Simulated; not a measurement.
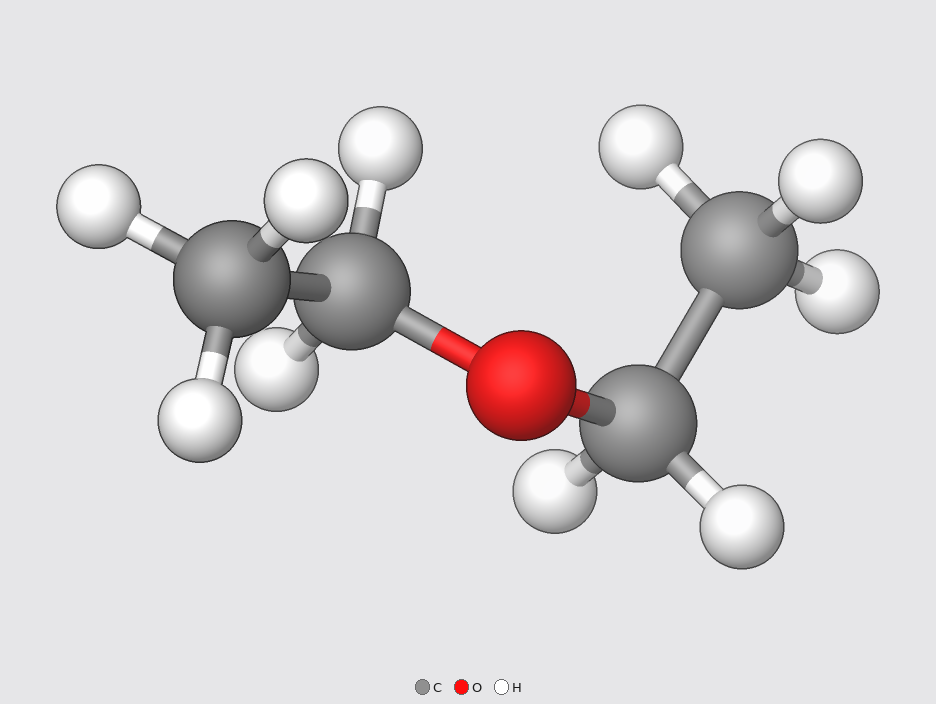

Rendered structure (ball-and-stick style).

Description:

Formula C4H10O. SMILES: `CCOCC`. It has no ring. Among its groups: ether. The point group is C1. Coordination: 4 C tetrahedral; 1 O bent.

More results for the same structure follow; atom numbers are the same in all pictures, views and colours differ. The computed structure is the end point of a PBE0-D4/def2-TZVP optimisation.

## Shape

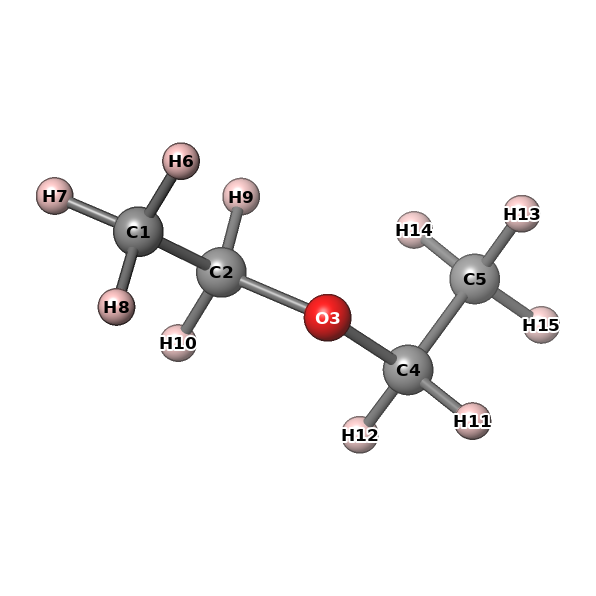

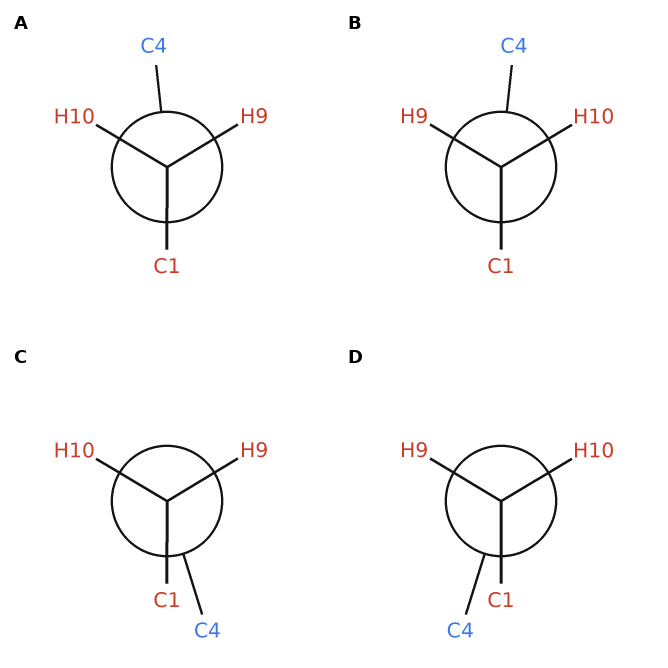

Distant atoms are faded towards the background colour. Bonds that would overlap in a projection are set slightly apart.

Which Newman projection shows the view along C2–O3, with C2 in front?

Answer. A. The torsion angle C1–C2–O3–C4 is 174°, antiperiplanar (anti).

## Vibrations

Harmonic vibrations computed with RKS PBE0-D4/def2-TZVP at a stationary point of the same level.

How many vibrational modes are there, and where do they lie?

Answer. 39 modes: 59, 120, 220, 249, 313, 377, 507, 797, 821, 856, 937, 1063, 1102, 1126, 1176, 1187, 1216, 1298, 1329, 1383, 1393, 1411, 1428, 1474, 1479, 1483, 1493, 1500, 1522, 2975, 2987, 3013, 3053, 3057, 3087, 3128, 3135, 3136, 3138 cm⁻¹.

## Dipole moment

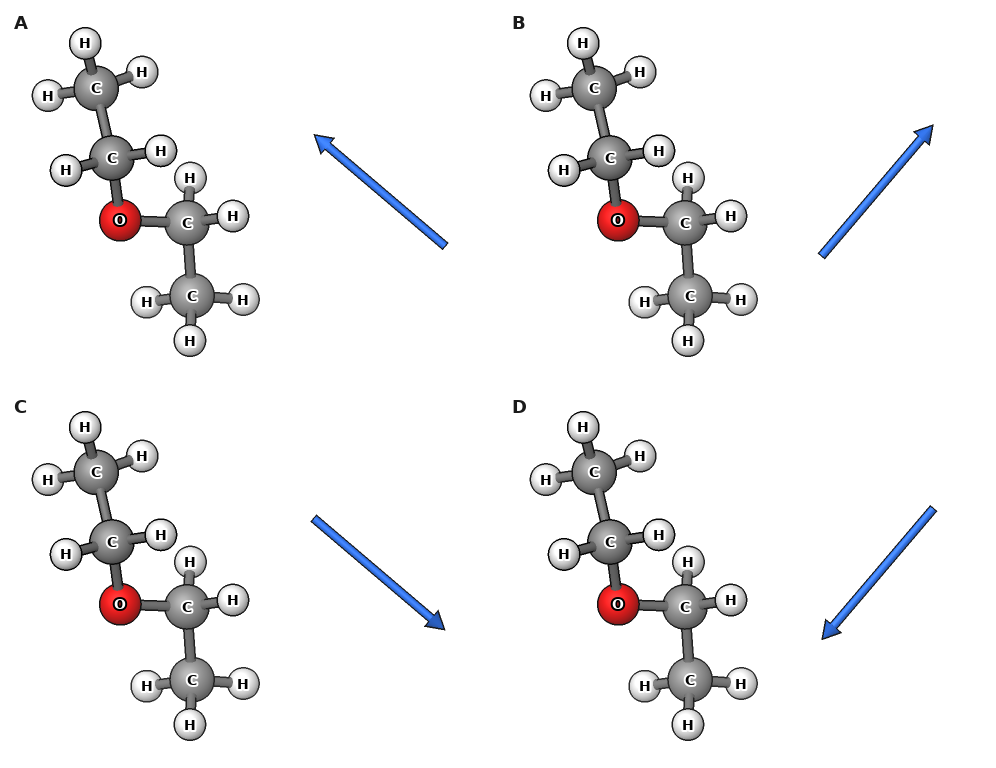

The same molecule four times, each with an arrow. Properties computed with RKS r2SCAN-D4/def2-TZVPP.

Which arrow points along the dipole moment, from the negative to the positive end?

Answer. B. The dipole moment is 1.11 D.

## Electronic properties

Level of theory: RKS r2SCANh-D4/def2-TZVPP.

Give the dispersion correction at this level.

Answer. −6.4 kJ/mol.

What is the HOMO energy (Kohn–Sham orbital)?

Answer. −6.61 eV.

Estimate the LUMO energy (Kohn–Sham orbital).

Answer. 1.55 eV.

Wall times with 15 atoms in the input: r2SCANh-D4/def2-TZVPP single point, 2.5 s; r2SCAN-D4/def2-TZVPP single point, 2.6 s; PBE0-D4/def2-TZVP relaxation, 16 s; PBE0-D4/def2-TZVP vibrational analysis, 1.9 min. They ran on 4 threads of Intel Xeon 6975P-C. Launch command: `dft run in.yaml --threads 4 --pin off --events-out ev --progress --plain --max-ram 10444MiB`. This isn't a like-for-like benchmark. The hosts were shared, so the times are rough. The program was a development build.
